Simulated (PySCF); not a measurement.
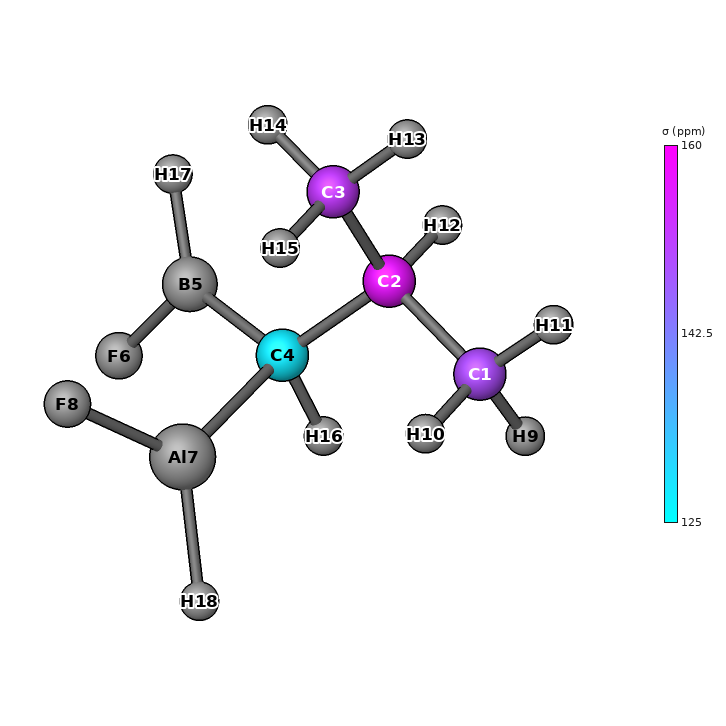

Atoms are coloured by their isotropic NMR shieldings (C only, the others grey). The computed structure is the end point of a GFN2-xTB optimisation. No frequency run is at hand to confirm it as a minimum. Method: GIAO PBE0/pcSseg-1 NMR shielding, non-relativistic, gas phase (PySCF 2.14.0).

**Which C atom is the most shielded (lowest chemical shift)?**

C2 (156.8 ppm).

**Which C atom is the least shielded (highest chemical shift)?**

C4 (127.8 ppm).

**How wide is the range of C shifts?**

29.0 ppm.

Give the isotropic NMR shieldings of the C atoms atom by atom.

| atom | σ (ppm) |
| --- | --- |
| C1 | 149.1 |
| C2 | 156.8 |
| C3 | 151.8 |
| C4 | 127.8 |

The geometry is semi-empirical. Around Al, B such bond lengths and angles can be off by a tenth of an ångström or more and by several degrees, and values that hang on the shape move with them.

Run time: the PBE0/pcSseg-1 NMR shielding run behind this (18 atoms in its input) took 62 s of wall time on one thread of Arm Neoverse N1, with a peak memory of 0.85 GiB. The host was shared, so the time is rough.
